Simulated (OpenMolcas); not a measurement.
# Geometry relaxation, with input and output: RbF (part 1 of 3)

RbF, SMILES [F][Rb], computed with CASSCF/ANO-R1, sfX2C (OpenMolcas 26.06).

The geometry comes from this level: PBE0-D4/def2-TZVP.

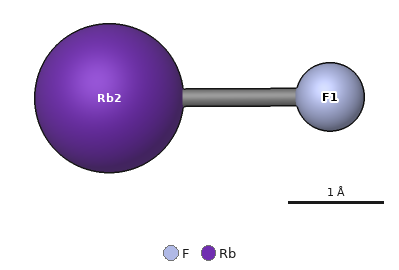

*The structure as given in the input (ball-and-stick view, seen on its broad side; atoms are numbered from 1 in the order of the input). Sticks mark near contacts.*

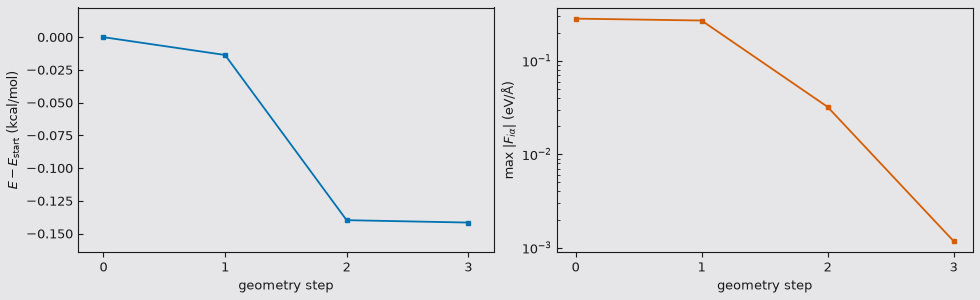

*Progress of the relaxation, step by step (steps are counted from 0).*

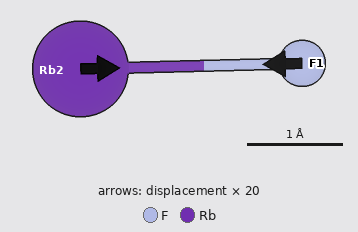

*The starting structure with the displacements as black arrows, magnified 20 times (ball-and-stick view, seen at an oblique angle). The two geometries are laid on each other by the best rigid fit.*

After 3 geometry steps the energy has fallen by 0.14 kcal/mol. The largest force component goes from 0.28 to 0.0012 eV/Å. The largest moves after the best rigid fit, 0.021 Å, are those of F1 and Rb2. By element the largest moves are F 0.021 Å, Rb 0.021 Å. Among the contacts that change: F1–Rb2 2.340 → 2.297 Å. (Atoms are counted from 1 in the order of the input.)

The input that produced these results follows, with the program's output.

**Input**
```
>>> EXPORT MOLCAS_PRINT=2

&gateway
 coord = coord.xyz
 basis = ANO-R1
 group = NoSym
 ricd
>>> COPY $CurrDir/step2.RasOrb $Project.RasOrb
>>> EXPORT MOLCAS_MAXITER=40
>>> Do While

&seward

&rasscf
 fileorb = $Project.RasOrb
 spin = 1
 nactel = 8 0 0
 inactive = 19
 ras2 = 7
 orblisting = Nothing
 orbappear = Compact

&slapaf
>>> EndDo
```

**File coord.xyz**
```
2

F      0.000000     0.000000    -0.070970
Rb     0.000000     0.000000     2.268560
```

Run as:
```bash
export MOLCAS_MEM=1860
pymolcas step3.input > step3.log
```

**Log**
```
--- Start Module: gateway ---

                                              &GATEWAY

                       available to each process: 1.9 GB of memory, 1 thread

++    Symmetry information:
      ---------------------

                    Character Table for C1

                             E
                    a        1  x, y, xy, Rz, z, xz, Ry, yz, Rx, I
--

++    Basis set information:
      ----------------------

      Basis set label: F.ANO-R...3S2P1D.

      Electronic valence basis set:
      ------------------
      Associated Effective Charge   9.000000 au
      Associated Actual Charge      9.000000 au
      Nuclear Model: Finite nucleus - Gaussian distribution
        Gaussian exponent, Xi/bohr**(-2):  5.35469E+08

      Shell  nPrim  nBasis  Cartesian Spherical Contaminant
         s      13       3        X
         p       8       2        X
         d       4       1                 X

      Basis set label: RB.ANO-R...5S4P2D.

      Electronic valence basis set:
      ------------------
      Associated Effective Charge  37.000000 au
      Associated Actual Charge     37.000000 au
      Nuclear Model: Finite nucleus - Gaussian distribution
        Gaussian exponent, Xi/bohr**(-2):  2.33015E+08

      Shell  nPrim  nBasis  Cartesian Spherical Contaminant
         s      22       5        X
         p      15       4        X
         d      10       2                 X
--

++    Molecular structure info:
      -------------------------

                    ************************************************
                    **** Cartesian Coordinates / bohr, angstrom ****
                    ************************************************

     Center  Label                x              y              z                     x              y              z
        1      F1               0.000000       0.000000      -0.134114              0.000000       0.000000      -0.070970
        2      RB2              0.000000       0.000000       4.286957              0.000000       0.000000       2.268560
--

            Nuclear Potential Energy             75.32111625 au

--- Stop Module: gateway /rc=_RC_ALL_IS_WELL_ ---
--- Module gateway spent 1 second ---

>>> COPY step2.RasOrb step3.RasOrb

>>> EXPORT MOLCAS_MAXITER = 40

--- Start Module: seward ---

                                              &SEWARD

                       available to each process: 1.9 GB of memory, 1 thread

               SEWARD will generate:
                  Multipole Moment integrals up to order  2
                  Kinetic Energy integrals
                  Nuclear Attraction integrals (finite nuclei - Gaussian type)
                  One-Electron Hamiltonian integrals
                  Velocity integrals
                  Relativistic X2C integrals
                  Orbital angular momentum around (  0.0000   0.0000   3.4786 )
                  Velocity quadrupole around (  0.0000   0.0000   3.4786 )
                  Atomic mean-field integrals
                  RI decomposed two-electron repulsion integrals stored Cholesky style
                   - acCD auxiliary basis
                   - CD Threshold:   1.00E-04

                   Integrals are discarded if absolute value <: 1.00E-14
                   Integral cutoff threshold is set to       <: 1.00E-16

            Nuclear Potential Energy             75.32111625 au

      Basis set specifications :
      Symmetry species         a
      Basis functions           41

--- Stop Module: seward /rc=_RC_ALL_IS_WELL_ ---
--- Module seward spent 1 second ---

--- Start Module: rasscf ---

                                              &RASSCF

                       available to each process: 1.9 GB of memory, 1 thread

      Header of the ONEINT file:
      --------------------------

      OrdInt status: non-squared

      Cartesian coordinates in angstrom:
      -----------------------------------------------------
      No.  Label        X            Y            Z
      -----------------------------------------------------
       1   F1         0.00000000   0.00000000  -0.07097000
       2   RB2        0.00000000   0.00000000   2.26856000
      -----------------------------------------------------
      Nuclear repulsion energy =   75.32111625

++    Wave function specifications:
      -----------------------------

      Number of closed shell electrons          38
      Number of electrons in active shells       8
      Max number of holes in RAS1 space          0
      Max nr of electrons in RAS3 space          0
      Number of inactive orbitals               19
      Number of active orbitals                  7
      Number of secondary orbitals              15
      Spin quantum number                      0.0
      State symmetry                             1
--

++    Orbital specifications:
      -----------------------

      Symmetry species                           1
                                                 a
      Frozen orbitals                            0
      Inactive orbitals                         19
      Active orbitals                            7
      RAS1 orbitals                              0
      RAS2 orbitals                              7
      RAS3 orbitals                              0
      Secondary orbitals                        15
      Deleted orbitals                           0
      Number of basis functions                 41
--

++    CI expansion specifications:
      ----------------------------

      Number of CSFs                           490
      Number of spin combinations              630
      Number of determinants                  1225
      Number of root(s) required                 1
      Root chosen for geometry opt.              1
      CI root used                               1

      highest root included in the CI            1
      max. size of the explicit Hamiltonian    200
--

++    Optimization specifications:
      ----------------------------

      RASSCF algorithm: LK RI/DF
      Maximum number of macro iterations       200
      Maximum number of SX iterations          100
      Threshold for RASSCF energy            1.000E-08
      Threshold for max MO rotation          1.000E-01
      Threshold for max BLB element          1.000E-04
      Level shift parameter                  5.000E-01
      Make Quasi-Newton update
--

      The MO-coefficients are taken from the file:
      step3.RasOrb
      Title: RASSCF average (pseudo-natural) orbitals

      Total molecular charge    0.00

      ************************************************************************************************************************
      *                                            Wave function control section                                             *
      ************************************************************************************************************************

                                         RASSCF iterations: Energy and convergence statistics
                                         ----------------------------------------------------

          iter iter root      energy       change     param      element    value   shift minimum  type update hh:mm:ss
 Nr of preliminary CI iterations:   3
 ###############################################################################
 ###    WARNING: Large orbital rotation.                                     ###
 ###############################################################################
      Molecular orbital  24 of symmetry 1 MO space 2  weight is    0.477516
      Total energies have been shifted. Add                -3000.00 au
        1   1   87    1   -78.69046566    0.00E+00  -6.07E-01*  23  36 1 -1.68E-01*  0.04   0.00    SX    NO    0:00:00
        2   4   36    1   -78.77652056   -8.61E-02* -2.77E-01*   6  36 1 -2.70E-02*  0.00   0.00    SX    NO    0:00:00
        3   3   21    1   -78.79029079   -1.38E-02* -1.16E-01*  22  35 1 -2.85E-02*  0.00   0.00    SX    NO    0:00:00
        4   3   21    1   -78.79366637   -3.38E-03* -5.84E-02   22  35 1 -2.30E-02*  0.01   0.00    SX    NO    0:00:00
        5   3   21    1   -78.79511074   -1.44E-03* -6.98E-02   22  35 1 -1.42E-02*  0.01   2.50    LS   YES    0:00:00
        6   3   18    1   -78.79603814   -9.27E-04* -4.18E-02   23  36 1 -6.23E-03*  0.01   1.68    LS   YES    0:00:00
        7   3   18    1   -78.79621049   -1.72E-04*  6.43E-03   23  36 1 -4.71E-03*  0.01   1.13    QN   YES    0:00:00
        8   3   15    1   -78.79627375   -6.33E-05*  3.82E-03   23  36 1 -1.66E-03*  0.01   1.60    LS   YES    0:00:00
        9   3   15    1   -78.79628482   -1.11E-05*  6.15E-03    6  36 1 -1.91E-03*  0.02   1.06    QN   YES    0:00:00
       10   3   15    1   -78.79629893   -1.41E-05*  5.85E-03   22  35 1  9.88E-04*  0.02   1.97    LS   YES    0:00:00
       11   3   15    1   -78.79630355   -4.62E-06*  3.22E-03   17  24 1 -7.01E-04*  0.02   1.04    QN   YES    0:00:00
       12   3   14    1   -78.79630573   -2.17E-06*  1.35E-03    6  36 1  2.44E-04*  0.02   1.42    LS   YES    0:00:00
       13   3   14    1   -78.79630593   -2.01E-07*  7.83E-04    6  36 1  2.45E-04*  0.02   0.99    QN   YES    0:00:00
       14   3   11    1   -78.79630610   -1.71E-07*  3.24E-04   23  29 1  6.72E-05   0.02   1.21    QN   YES    0:00:00
       15   3   11    1   -78.79630613   -2.91E-08*  4.85E-04    6  36 1 -3.37E-05   0.02   2.50    LS   YES    0:00:00
       16   3   11    1   -78.79630611    1.25E-08*  2.25E-04    6  24 1  8.95E-05   0.02   0.34    LS   YES    0:00:00
       17   3   11    1   -78.79630613   -1.41E-08*  1.60E-04    6  36 1 -6.16E-05   0.02   2.50    QN   YES    0:00:00
       18   1    8    1   -78.79630613   -5.21E-09  -6.72E-05   20  36 1 -7.74E-06   0.02   1.15    QN   YES    0:00:00
      Convergence after 18 iterations
       19   1    8    1   -78.79630614   -1.19E-09  -6.72E-05    6  36 1  6.36E-06   0.02   1.15    QN   YES    0:00:00

      ************************************************************************************************************************
                                                      Wave function printout:
                       occupation of active orbitals, and spin coupling of open shells (u,d: Spin up or down)
      ************************************************************************************************************************

      Note: transformation to natural orbitals
      has been made, which may change the order of the CSFs.

      printout of CI-coefficients larger than  0.05 for root  1
      energy=   -3078.796306
      conf/sym  1111111     Coeff  Weight
             1  2222000   0.98759 0.97534
             3  2220200  -0.05236 0.00274
            21  22uud0d   0.05274 0.00278
            35  2u2udd0  -0.05274 0.00278
            85  2202002  -0.05407 0.00292
           134  2022020  -0.05407 0.00292
           197  2uu20dd  -0.05339 0.00285

      Natural orbitals and occupation numbers for root  1
      sym 1:   1.999478   1.983284   1.983283   1.983795   0.016369   0.016895   0.016895

      ************************************************************************************************************************
      *                                                    Final results                                                     *
      ************************************************************************************************************************

++    Final optimization conditions:
      ------------------------------

      Average CI energy                           -3078.79630614
      RASSCF energy for state  1                  -3078.79630614
      Super-CI energy                                -0.00000000
      RASSCF energy change                            0.00000000
      Max change in MO coefficients               5.536E-05
      Max non-diagonal density matrix element    -6.716E-05
      Maximum BLB matrix element                  6.360E-06
      (orbital pair   6,  36 in symmetry   1)
      Norm of electronic gradient            1.178E-05
--

      Final state energy(ies):
      ------------------------

::    RASSCF root number  1 Total energy:  -3078.79630614
      Von Neumann Entropy (Root   1) =  0.20914

      Mulliken population analysis for root number:  1
      -----------------------------------------------

++    Molecular charges:
      ------------------

      Mulliken charges per centre
      ---------------------------

                F1      RB2
      Total    9.8679 36.1321

      N-E     -0.8679  0.8679

      Total electronic charge=   46.000000

      Total            charge=   -0.000000
--

      Expectation values of various properties for root number:  1
      -----------------------------------------------------------

++    Molecular properties:
      ---------------------
```

Time and hardware: the OpenMolcas run behind this (2 atoms in its input) took 17 s (wall time) on one thread of Arm Neoverse V2. The host was shared with other jobs.
